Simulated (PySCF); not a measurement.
**C₄H₆GeO: electronic excitations at several levels of theory**

Aim: compute the electronic excitations of C₄H₆GeO (`C=C1C=C1[O][GeH3]`) at several levels, and see how far they spread and what each costs.

Programs: PySCF 2.14.0, with density-fitted response routines of our own. Each step states its level of theory. These are calculated values for one molecule in the gas phase, unless marked as measured. Atoms count from 0, in the outputs and in this text.

## 1. The starting structure

12 atoms, charge 0, multiplicity 1; geometry from: GFN2-xTB. The atoms were then displaced at random by about 0.01 Å, so the start is not that level's minimum.

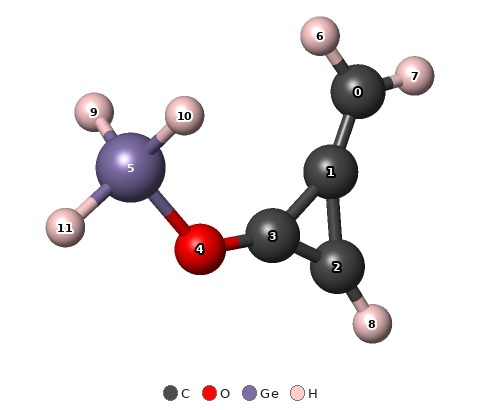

As it starts; carbon dark grey, oxygen red, germanium purple, hydrogen pink, atoms numbered; sticks join atoms by distance.

## 2. Relaxing the molecule at PBE0-D3(BJ)/def2-SVP

What the job is given:

```
{"job": {"xc": "PBE0", "basis": "def2-SVP", "d3": "d3bj", "grid": 1, "shake": 0.01, "kind": "geom"}, "charge": 0, "multiplicity": 1}
C      0.139540    -1.621310    -1.521590
C      0.369430    -1.285510    -0.278680
C      0.842740    -1.553690     1.060950
C      0.402990    -0.342220     0.814820
O      0.076580     0.853860     1.249560
Ge    -0.664600     2.178900     0.295860
H     -0.316900    -0.881950    -2.198430
H      0.357330    -2.564480    -1.929760
H      1.299830    -2.233300     1.770730
H     -2.006070     1.708100    -0.168850
H      0.245560     2.492640    -0.835050
H     -0.706740     3.220690     1.363800
```

Launch:

```bash
> OMP_NUM_THREADS=1 python probes_run.py task.json out
```

The driver reads the jobs from task.json and runs them one after another.

Standard output:

```text
step   0  E = -2307.18936124  max force = 0.034765
step   1  E = -2307.19410115  max force = 0.019357
step   2  E = -2307.19589598  max force = 0.007201
step   3  E = -2307.19612017  max force = 0.003433
step   4  E = -2307.19617331  max force = 0.001856
step   5  E = -2307.19620205  max force = 0.001303
step   6  E = -2307.19621736  max force = 0.000585
step   7  E = -2307.19622306  max force = 0.000255
optimisation converged
```

Wall time 61 s (1 thread of Arm Neoverse V2, shared host); peak memory 0.57 GiB.

Relaxation path:

```
step  energy from step 0 (eV)  largest force component (eV/Å)
   0                   0.0000                          1.7877
   1                  -0.1290                          0.9954
   2                  -0.1778                          0.3703
   3                  -0.1839                          0.1765
   4                  -0.1854                          0.0954
   5                  -0.1861                          0.0670
   6                  -0.1866                          0.0301
   7                  -0.1867                          0.0131
```

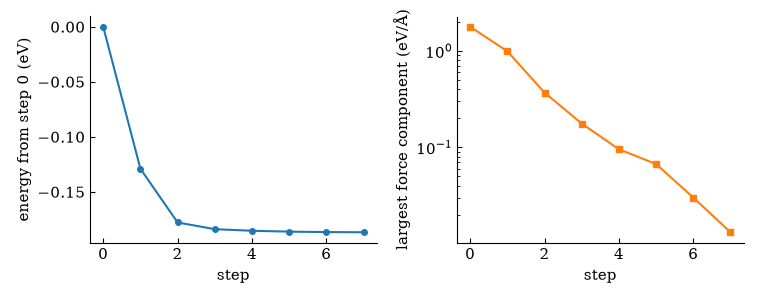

Energy and force, step by step.

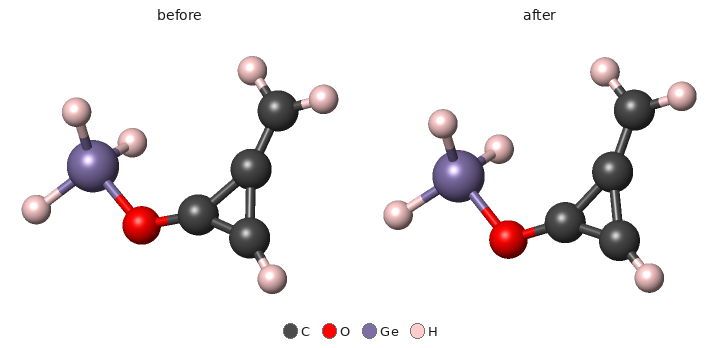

The geometry before (left) and after (right).

Close pairs (by a distance rule), those that changed most:

```
   bond  before (Å)  after (Å)  change (Å)
Ge5–H10       1.485      1.533      +0.048
  C0–H7       1.051      1.091      +0.041
 O4–Ge5       1.793      1.831      +0.038
 Ge5–H9       1.496      1.533      +0.037
Ge5–H11       1.493      1.529      +0.037
  C0–C1       1.308      1.337      +0.029
  C2–C3       1.312      1.326      +0.014
  C1–C3       1.445      1.431      -0.013
```

The next job starts from the end point, and lists it.

```
                         at the end point                value
  point group (found at 0.08 Å tolerance)                   Cs
rotational constants (GHz, main isotopes)  5.351, 1.277, 1.045
                        dipole moment (D)                 2.57
```

## 3. Ultraviolet spectrum: PBE/def2-SVPD

What the job is given:

```
{"job": {"kind": "uv", "xc": "PBE", "basis": "def2-SVPD", "ip": true}, "charge": 0, "multiplicity": 1}
C      0.199667    -1.620667    -1.316153
C      0.449341    -1.407941    -0.020198
C      0.900841    -1.840708     1.290144
C      0.480656    -0.589959     1.153764
O      0.253327     0.571445     1.708352
Ge    -0.423543     1.919453     0.670048
H     -0.199390    -0.823441    -1.946564
H      0.389713    -2.593166    -1.773632
H      1.295472    -2.644750     1.905517
H     -1.775455     1.438789     0.130072
H      0.595841     2.189619    -0.442728
H     -0.546733     3.070850     1.668820
```

With the program's defaults for keys left out, this is: TDDFT PBE/def2-SVPD, vertical, gas phase, core orbitals frozen in the response.

Standard output:

```text
coarse grid: 48152 points
cycle   1  E = -2306.9845927876  dE =  2.615e-01  |g| = 9.053e-01  |ddm| = 6.353e+00
cycle   2  E = -2306.4948936087  dE =  4.897e-01  |g| = 1.780e+00  |ddm| = 4.004e+00
cycle   3  E = -2307.0847797926  dE = -5.899e-01  |g| = 4.703e-01  |ddm| = 3.056e+00
cycle   4  E = -2307.1315240194  dE = -4.674e-02  |g| = 1.039e-01  |ddm| = 6.503e-01
cycle   5  E = -2307.1330841158  dE = -1.560e-03  |g| = 7.270e-02  |ddm| = 2.229e-01
cycle   6  E = -2307.1343307373  dE = -1.247e-03  |g| = 1.280e-02  |ddm| = 1.074e-01
cycle   7  E = -2307.1343678890  dE = -3.715e-05  |g| = 5.001e-03  |ddm| = 2.665e-02
cycle   8  E = -2307.1343737363  dE = -5.847e-06  |g| = 9.847e-04  |ddm| = 8.886e-03
final grid: 101312 points
cycle   9  E = -2307.1343443880  dE =  1.706e-06  |g| = 2.707e-03  |ddm| = 1.305e-02
cycle  10  E = -2307.1343289678  dE =  1.542e-05  |g| = 8.032e-03  |ddm| = 1.437e-02
cycle  11  E = -2307.1343463808  dE = -1.741e-05  |g| = 5.136e-04  |ddm| = 1.036e-02
cycle  12  E = -2307.1343464405  dE = -5.965e-08  |g| = 1.136e-04  |ddm| = 8.389e-04
cycle  13  E = -2307.1343464436  dE = -3.087e-09  |g| = 2.910e-05  |ddm| = 1.814e-04
cycle  14  E = -2307.1343464438  dE = -2.169e-10  |g| = 4.935e-06  |ddm| = 4.352e-05
converged SCF energy = -2307.1343464438

Static polarisability (au): isotropic 83.556, principal 60.372 90.159 100.136

Singlet excitations
state   eV       nm        f      main configurations
  1   3.1025    399.6   0.00037   H->L 1.00
  2   3.8268    324.0   0.00005   H->L+2 1.00
  3   4.1820    296.5   0.02227   H->L+1 0.92
  4   4.8013    258.2   0.00178   H->L+3 1.00
  5   5.1009    243.1   0.02292   H->L+4 0.83, H->L+6 0.11
  6   5.3319    232.5   0.00029   H->L+5 1.00
  7   5.5159    224.8   0.00385   H-1->L 0.99
  8   5.8188    213.1   0.01550   H->L+7 0.99
  9   5.9157    209.6   0.00231   H->L+8 0.99
 10   6.1841    200.5   0.01057   H-1->L+2 0.98

Triplet excitations (Tamm-Dancoff, eV): 3.0668 3.3288 3.8124 4.5940
Vertical ionisation energy (delta-SCF) = 7.5596 eV
Vertical electron affinity (delta-SCF) = -0.6919 eV
```

It took 89 s on 1 thread of Arm Neoverse V2, shared host; peak memory 0.65 GiB.

The orbitals next to the gap, with their largest atomic shares:

```
orbital     eV                         atoms
 HOMO−3  -8.26     C2 28 %, O4 16 %, C1 15 %
 HOMO−2  -7.83     O4 35 %, C1 17 %, C2 13 %
 HOMO−1  -6.89     C1 22 %, O4 22 %, C3 16 %
   HOMO  -4.56     C0 39 %, C1 23 %, C2 16 %
   LUMO  -1.46   Ge5 43 %, O4 16 %, H10 11 %
 LUMO+1  -0.79     C2 33 %, C3 27 %, O4 11 %
 LUMO+2  -0.73  Ge5 41 %, H11 16 %, H10 16 %
```

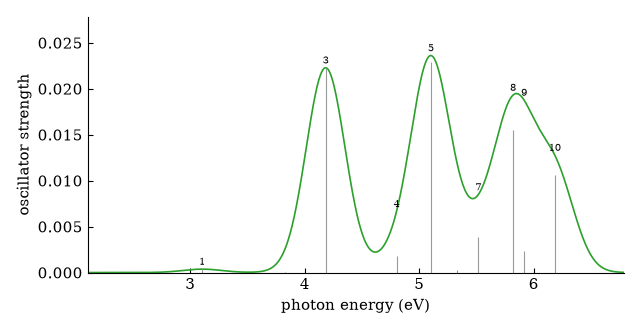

Absorption spectrum from the 10 singlet states computed; above the last one it falls off for lack of states. Lines are broadened to a width of 0.40 eV (Gaussian).

Ground-state properties from the same run:

```
           property  computed
  dipole moment (D)      2.47
polarisability (Å³)     12.38
 HOMO–LUMO gap (eV)      3.09
      −ε(HOMO) (eV)      4.56
```

## 4. Ultraviolet spectrum: B3LYP/def2-SVPD

Same as in step 3 but for these lines:

```diff
@@ -1,2 +1,2 @@
-{"job": {"kind": "uv", "xc": "PBE", "basis": "def2-SVPD", "ip": true}, "charge": 0, "multiplicity": 1}
+{"job": {"kind": "uv", "xc": "B3LYP", "basis": "def2-SVPD", "ip": true}, "charge": 0, "multiplicity": 1}
 C      0.199667    -1.620667    -1.316153
```

With the program's defaults for keys left out, this is: TDDFT B3LYP/def2-SVPD, vertical, gas phase, core orbitals frozen in the response.

Standard output:

```text
coarse grid: 48152 points
cycle   1  E = -2307.6620457409  dE =  3.463e-01  |g| = 7.937e-01  |ddm| = 6.308e+00
cycle   2  E = -2307.4705251126  dE =  1.915e-01  |g| = 1.278e+00  |ddm| = 2.774e+00
cycle   3  E = -2307.7648434919  dE = -2.943e-01  |g| = 2.428e-01  |ddm| = 1.858e+00
cycle   4  E = -2307.7769546649  dE = -1.211e-02  |g| = 5.193e-02  |ddm| = 3.406e-01
cycle   5  E = -2307.7774080189  dE = -4.534e-04  |g| = 2.838e-02  |ddm| = 9.964e-02
cycle   6  E = -2307.7775961885  dE = -1.882e-04  |g| = 4.188e-03  |ddm| = 4.281e-02
cycle   7  E = -2307.7775993913  dE = -3.203e-06  |g| = 1.603e-03  |ddm| = 7.764e-03
final grid: 101312 points
cycle   8  E = -2307.7775495853  dE =  7.051e-07  |g| = 2.384e-03  |ddm| = 1.185e-02
cycle   9  E = -2307.7775476358  dE =  1.950e-06  |g| = 3.712e-03  |ddm| = 8.926e-03
cycle  10  E = -2307.7775509319  dE = -3.296e-06  |g| = 2.899e-04  |ddm| = 5.416e-03
cycle  11  E = -2307.7775509513  dE = -1.937e-08  |g| = 3.494e-05  |ddm| = 3.927e-04
cycle  12  E = -2307.7775509516  dE = -2.674e-10  |g| = 9.017e-06  |ddm| = 5.207e-05
converged SCF energy = -2307.7775509516

Static polarisability (au): isotropic 81.633, principal 59.476 88.356 97.066

Singlet excitations
state   eV       nm        f      main configurations
  1   3.7359    331.9   0.00051   H->L 0.99
  2   4.4030    281.6   0.00015   H->L+1 0.99
  3   4.6169    268.5   0.03579   H->L+2 0.97
  4   5.3254    232.8   0.00486   H->L+3 0.97
  5   5.6109    221.0   0.00009   H->L+5 0.97
  6   5.6863    218.0   0.04465   H->L+4 0.96
  7   6.1233    202.5   0.01997   H->L+6 0.92
  8   6.3133    196.4   0.00006   H->L+7 0.95
  9   6.3583    195.0   0.00647   H-1->L 0.98
 10   6.6848    185.5   0.00035   H->L+9 0.84

Triplet excitations (Tamm-Dancoff, eV): 3.5256 3.6905 4.3829 4.7530
Vertical ionisation energy (delta-SCF) = 7.5754 eV
```

Run time: 52 s. Hardware: 1 thread of Arm Neoverse V2, shared host; peak memory 0.84 GiB.

Key values: HOMO -5.37 eV, LUMO -0.87 eV; lowest singlet 3.74 eV.

## 5. TDDFT and polarisability: PBE0/def2-SVPD

Same as in step 4 but for these lines:

```diff
@@ -1,2 +1,2 @@
-{"job": {"kind": "uv", "xc": "B3LYP", "basis": "def2-SVPD", "ip": true}, "charge": 0, "multiplicity": 1}
+{"job": {"kind": "uv", "xc": "PBE0", "basis": "def2-SVPD", "ip": true}, "charge": 0, "multiplicity": 1}
 C      0.199667    -1.620667    -1.316153
```

Level: TDDFT PBE0/def2-SVPD, vertical, gas phase, core orbitals frozen in the response.

Standard output:

```text
coarse grid: 48152 points
cycle   1  E = -2307.1048997437  dE =  3.551e-01  |g| = 7.130e-01  |ddm| = 5.696e+00
cycle   2  E = -2306.9901879250  dE =  1.147e-01  |g| = 1.060e+00  |ddm| = 2.390e+00
cycle   3  E = -2307.1931251391  dE = -2.029e-01  |g| = 1.853e-01  |ddm| = 1.535e+00
cycle   4  E = -2307.2001941073  dE = -7.069e-03  |g| = 4.409e-02  |ddm| = 2.747e-01
cycle   5  E = -2307.2005435295  dE = -3.494e-04  |g| = 2.070e-02  |ddm| = 8.104e-02
cycle   6  E = -2307.2006448754  dE = -1.013e-04  |g| = 3.523e-03  |ddm| = 3.169e-02
cycle   7  E = -2307.2006471443  dE = -2.269e-06  |g| = 1.190e-03  |ddm| = 5.965e-03
final grid: 101312 points
cycle   8  E = -2307.2006280356  dE =  2.739e-07  |g| = 1.628e-03  |ddm| = 9.167e-03
cycle   9  E = -2307.2006272767  dE =  7.589e-07  |g| = 2.398e-03  |ddm| = 5.431e-03
cycle  10  E = -2307.2006286652  dE = -1.389e-06  |g| = 1.845e-04  |ddm| = 3.251e-03
cycle  11  E = -2307.2006286739  dE = -8.656e-09  |g| = 2.162e-05  |ddm| = 2.811e-04
cycle  12  E = -2307.2006286740  dE = -1.264e-10  |g| = 3.739e-06  |ddm| = 3.466e-05
converged SCF energy = -2307.2006286740

Static polarisability (au): isotropic 80.689, principal 58.855 87.328 95.885

Singlet excitations
state   eV       nm        f      main configurations
  1   3.9829    311.3   0.00065   H->L 0.99
  2   4.7419    261.5   0.00023   H->L+1 0.98
  3   4.7857    259.1   0.03960   H->L+2 0.97
  4   5.5617    222.9   0.00538   H->L+3 0.96
  5   5.8850    210.7   0.00021   H->L+5 0.95
  6   5.9375    208.8   0.05693   H->L+4 0.97
  7   6.3926    193.9   0.02002   H->L+6 0.88
  8   6.5789    188.5   0.00724   H-1->L 0.97
  9   6.6172    187.4   0.00014   H->L+8 0.92
 10   6.8005    182.3   0.00002   H-1->L+2 0.94

Triplet excitations (Tamm-Dancoff, eV): 3.5545 3.9312 4.7146 4.7598
Vertical ionisation energy (delta-SCF) = 7.5313 eV
```

It took 48 s on 1 thread of Arm Neoverse V2, shared host; peak memory 0.84 GiB.

In short: HOMO -5.56 eV, LUMO -0.62 eV; lowest singlet 3.98 eV.

## 6. Ultraviolet spectrum: BHandHLYP/def2-SVPD

Same as in step 5 but for these lines:

```diff
@@ -1,2 +1,2 @@
-{"job": {"kind": "uv", "xc": "PBE0", "basis": "def2-SVPD", "ip": true}, "charge": 0, "multiplicity": 1}
+{"job": {"kind": "uv", "xc": "BHandHLYP", "basis": "def2-SVPD", "ip": true}, "charge": 0, "multiplicity": 1}
 C      0.199667    -1.620667    -1.316153
```

Method: TDDFT BHandHLYP/def2-SVPD, vertical, gas phase, core orbitals frozen in the response.

Standard output:

```text
coarse grid: 48152 points
cycle   1  E = -2307.4798415990  dE =  4.886e-01  |g| = 6.455e-01  |ddm| = 5.554e+00
cycle   2  E = -2307.4701076027  dE =  9.734e-03  |g| = 7.308e-01  |ddm| = 1.796e+00
cycle   3  E = -2307.5641550965  dE = -9.405e-02  |g| = 9.685e-02  |ddm| = 1.004e+00
cycle   4  E = -2307.5657801007  dE = -1.625e-03  |g| = 4.870e-02  |ddm| = 1.902e-01
cycle   5  E = -2307.5662738568  dE = -4.938e-04  |g| = 8.754e-03  |ddm| = 6.940e-02
cycle   6  E = -2307.5662917581  dE = -1.790e-05  |g| = 3.127e-03  |ddm| = 1.826e-02
cycle   7  E = -2307.5662940126  dE = -2.255e-06  |g| = 6.253e-04  |ddm| = 5.123e-03
final grid: 101312 points
cycle   8  E = -2307.5662602828  dE = -7.355e-08  |g| = 5.495e-04  |ddm| = 5.546e-03
cycle   9  E = -2307.5662602646  dE =  1.816e-08  |g| = 6.496e-04  |ddm| = 1.624e-03
cycle  10  E = -2307.5662603636  dE = -9.899e-08  |g| = 4.768e-05  |ddm| = 8.899e-04
cycle  11  E = -2307.5662603642  dE = -6.221e-10  |g| = 2.502e-05  |ddm| = 1.068e-04
converged SCF energy = -2307.5662603642

Static polarisability (au): isotropic 78.978, principal 57.969 85.582 93.382

Singlet excitations
state   eV       nm        f      main configurations
  1   4.6130    268.8   0.00109   H->L 0.88
  2   5.2105    238.0   0.06341   H->L+2 0.89
  3   5.2806    234.8   0.00088   H->L+1 0.83, H->L 0.08
  4   5.9712    207.6   0.01074   H->L+3 0.75, H->L+4 0.10
  5   6.1512    201.6   0.00221   H->L+4 0.83, H->L+3 0.13
  6   6.4833    191.2   0.16228   H->L+5 0.84, H->L+8 0.09
  7   6.6451    186.6   0.01458   H->L+6 0.72, H->L+9 0.12
  8   6.9820    177.6   0.00006   H->L+7 0.84
  9   7.1366    173.7   0.00374   H->L+9 0.49, H->L+10 0.21, H->L+6 0.09
 10   7.1605    173.2   0.19409   H->L+8 0.70

Triplet excitations (Tamm-Dancoff, eV): 3.6923 4.5390 4.8417 5.2356
Vertical ionisation energy (delta-SCF) = 7.3533 eV
```

Wall time 53 s (1 thread of Arm Neoverse V2, shared host); peak memory 0.84 GiB.

Key values: HOMO -6.42 eV, LUMO 0.15 eV; lowest singlet 4.61 eV.

## 7. Ultraviolet spectrum: CAM-B3LYP/def2-SVPD

Same as in step 6 but for these lines:

```diff
@@ -1,2 +1,2 @@
-{"job": {"kind": "uv", "xc": "BHandHLYP", "basis": "def2-SVPD", "ip": true}, "charge": 0, "multiplicity": 1}
+{"job": {"kind": "uv", "xc": "CAM-B3LYP", "basis": "def2-SVPD", "ip": true}, "charge": 0, "multiplicity": 1}
 C      0.199667    -1.620667    -1.316153
```

Method: TDDFT CAM-B3LYP/def2-SVPD, vertical, gas phase, core orbitals frozen in the response.

Standard output:

```text
coarse grid: 48152 points
cycle   1  E = -2307.6304745323  dE =  4.575e-01  |g| = 7.375e-01  |ddm| = 6.127e+00
cycle   2  E = -2307.5857289385  dE =  4.475e-02  |g| = 9.332e-01  |ddm| = 2.111e+00
cycle   3  E = -2307.7287125804  dE = -1.430e-01  |g| = 1.234e-01  |ddm| = 1.231e+00
cycle   4  E = -2307.7314803966  dE = -2.768e-03  |g| = 4.732e-02  |ddm| = 2.106e-01
cycle   5  E = -2307.7319177743  dE = -4.374e-04  |g| = 1.025e-02  |ddm| = 6.886e-02
cycle   6  E = -2307.7319424603  dE = -2.469e-05  |g| = 3.824e-03  |ddm| = 2.184e-02
cycle   7  E = -2307.7319458895  dE = -3.429e-06  |g| = 8.519e-04  |ddm| = 6.814e-03
final grid: 101312 points
cycle   8  E = -2307.7318997956  dE = -1.128e-07  |g| = 7.966e-04  |ddm| = 5.651e-03
cycle   9  E = -2307.7318997476  dE =  4.801e-08  |g| = 9.609e-04  |ddm| = 2.569e-03
cycle  10  E = -2307.7318999522  dE = -2.046e-07  |g| = 6.922e-05  |ddm| = 1.408e-03
cycle  11  E = -2307.7318999536  dE = -1.376e-09  |g| = 3.043e-05  |ddm| = 1.521e-04
cycle  12  E = -2307.7318999539  dE = -3.665e-10  |g| = 2.019e-05  |ddm| = 1.259e-04
converged SCF energy = -2307.7318999539

Static polarisability (au): isotropic 80.511, principal 58.928 87.031 95.575

Singlet excitations
state   eV       nm        f      main configurations
  1   4.5872    270.3   0.00120   H->L 0.85, H->L+1 0.08
  2   5.0671    244.7   0.05597   H->L+2 0.91
  3   5.2806    234.8   0.00085   H->L+1 0.79, H->L 0.10
  4   5.9767    207.4   0.01081   H->L+3 0.71, H->L+4 0.13
  5   6.1526    201.5   0.00190   H->L+4 0.78, H->L+3 0.17
  6   6.4574    192.0   0.18758   H->L+5 0.81, H->L+8 0.14
  7   6.6405    186.7   0.01404   H->L+6 0.69, H->L+9 0.13
  8   6.9289    178.9   0.00000   H-1->L+2 0.82, H-1->L+5 0.10
  9   6.9783    177.7   0.00029   H->L+7 0.81
 10   7.0743    175.3   0.04671   H-1->L 0.59, H->L+8 0.22

Triplet excitations (Tamm-Dancoff, eV): 3.6780 4.5092 4.8054 5.2317
Vertical ionisation energy (delta-SCF) = 7.5938 eV
```

Run time: 63 s. Hardware: 1 thread of Arm Neoverse V2, shared host; peak memory 0.98 GiB.

This run: HOMO -6.81 eV, LUMO 0.28 eV; lowest singlet 4.59 eV.

## 8. TDDFT and polarisability: wB97X-D/def2-SVPD

Same as in step 7 but for these lines:

```diff
@@ -1,2 +1,2 @@
-{"job": {"kind": "uv", "xc": "CAM-B3LYP", "basis": "def2-SVPD", "ip": true}, "charge": 0, "multiplicity": 1}
+{"job": {"kind": "uv", "xc": "wB97X-D", "basis": "def2-SVPD", "ip": true}, "charge": 0, "multiplicity": 1}
 C      0.199667    -1.620667    -1.316153
```

Level: TDDFT wB97X-D/def2-SVPD, vertical, gas phase, core orbitals frozen in the response.

Standard output:

```text
coarse grid: 48152 points
cycle   1  E = -2307.6096704423  dE =  4.665e-01  |g| = 7.122e-01  |ddm| = 5.654e+00
cycle   2  E = -2307.5939693668  dE =  1.570e-02  |g| = 8.335e-01  |ddm| = 1.970e+00
cycle   3  E = -2307.7074818887  dE = -1.135e-01  |g| = 9.724e-02  |ddm| = 1.119e+00
cycle   4  E = -2307.7092316587  dE = -1.750e-03  |g| = 4.592e-02  |ddm| = 2.111e-01
cycle   5  E = -2307.7096637234  dE = -4.321e-04  |g| = 7.973e-03  |ddm| = 7.720e-02
cycle   6  E = -2307.7096818951  dE = -1.817e-05  |g| = 3.174e-03  |ddm| = 2.431e-02
cycle   7  E = -2307.7096847119  dE = -2.817e-06  |g| = 9.789e-04  |ddm| = 8.522e-03
final grid: 101312 points
cycle   8  E = -2307.7091639284  dE = -1.374e-06  |g| = 1.065e-03  |ddm| = 1.988e-02
cycle   9  E = -2307.7091639657  dE = -3.730e-08  |g| = 1.085e-03  |ddm| = 3.486e-03
cycle  10  E = -2307.7091641879  dE = -2.222e-07  |g| = 1.427e-04  |ddm| = 1.580e-03
cycle  11  E = -2307.7091641932  dE = -5.333e-09  |g| = 7.379e-05  |ddm| = 3.508e-04
cycle  12  E = -2307.7091641950  dE = -1.744e-09  |g| = 2.642e-05  |ddm| = 2.060e-04
cycle  13  E = -2307.7091641952  dE = -2.196e-10  |g| = 5.719e-06  |ddm| = 6.184e-05
converged SCF energy = -2307.7091641952

Static polarisability (au): isotropic 80.576, principal 59.343 86.950 95.434

Singlet excitations
state   eV       nm        f      main configurations
  1   4.7948    258.6   0.00189   H->L 0.81, H->L+1 0.09
  2   5.0936    243.4   0.05571   H->L+2 0.92
  3   5.6137    220.9   0.00196   H->L+1 0.70, H->L 0.12
  4   6.2533    198.3   0.01289   H->L+3 0.72, H->L+1 0.11, H->L+4 0.08
  5   6.4334    192.7   0.00036   H->L+4 0.76, H->L+3 0.14
  6   6.6220    187.2   0.26538   H->L+5 0.71, H->L+8 0.24
  7   6.9265    179.0   0.01188   H->L+6 0.38, H-1->L+2 0.28, H->L+9 0.10
  8   6.9652    178.0   0.00573   H-1->L+2 0.59, H->L+6 0.19
  9   7.2278    171.5   0.01833   H-1->L 0.77
 10   7.2636    170.7   0.00002   H->L+7 0.61, H->L+10 0.23

Triplet excitations (Tamm-Dancoff, eV): 3.7726 4.7575 4.9266 5.5997
Vertical ionisation energy (delta-SCF) = 7.5503 eV
```

Wall time 60 s (1 thread of Arm Neoverse V2, shared host); peak memory 0.92 GiB.

Key values: HOMO -7.35 eV, LUMO 1.11 eV; lowest singlet 4.79 eV.

(Continued in part 2 of 2.)
